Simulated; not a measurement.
# Single-point calculation of SiHClF

- system: SiHClF, multiplicity 2
- method: HF/def2-TZVP, UHF

The geometry was optimised with wB97X-V/def2-SVP.

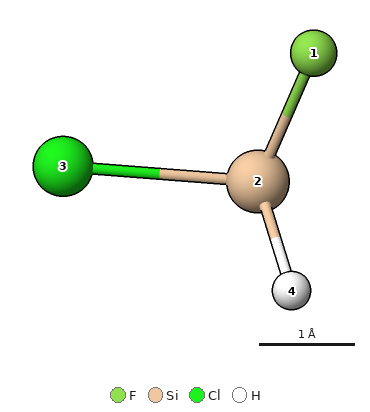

*The structure as given in the input (ball-and-stick view, seen at a tilt; atoms are numbered from 1 in the order of the input).*

Bond lengths as drawn: Cl–Si 2.06 Å, F–Si 1.62 Å and H–Si 1.50 Å.

Input
```yaml
crystal:
  periodic: [false, false, false]
  atoms:
    - {symbol: F, position_ang: [-0.336391, -0.639030, 1.450859]}
    - {symbol: Si, position_ang: [0.089559, 0.049925, 0.043582]}
    - {symbol: Cl, position_ang: [-1.157677, -0.668843, -1.426978]}
    - {symbol: H, position_ang: [1.487910, -0.382652, -0.265263]}
basis:
  gaussian: {orbitals: def2-TZVP}
magnetization: {spin_polarized: true, initial_magnetization: 1}
hamiltonian: {xc: hf}
```

Launched with:
```bash
dft run in.yaml --threads 1 --pin off --max-ram 3480MiB --events-out events.jsonl --progress --plain --runs-dir runs
```

Log
```
Functional definition: HF
  name "HF"
  exchange = exact_x
  correlation = 0
871 factors; their error is unknown
mean field evaluation 1: about -23089.1655 eV, gradient 2.0e1 eV
mean field evaluation 2: about -23090.5315 eV, gradient 1.4e1 eV
mean field evaluation 4: about -23091.1407 eV, gradient 7.8e-1 eV
mean field evaluation 8: about -23091.1516 eV, gradient 6.1e-2 eV
mean field -23091.50609923 eV, -848.5971971618 hartree, gradient 2.4e-5 eV, S^2 0.754825; 0 other end points of the search recorded, 0 dependent functions left out
reference -23091.50609923 eV, -848.5971971618 hartree; 21, 20 occupied and 90, 91 virtual orbitals, 871 factors
Total energy: -23091.50609923 eV, -848.5971971618 hartree
```

Summary

- outcome: converged
- total energy: −848.597197 hartree
- basis functions: 111
- ⟨S²⟩: 0.755
- SCF solution under orbital rotations: stable
- hardware: 1 thread of Arm Neoverse V1, 24 GiB of memory available, shared host
- wall time: 1.5 s
- peak memory: 0.2 GiB
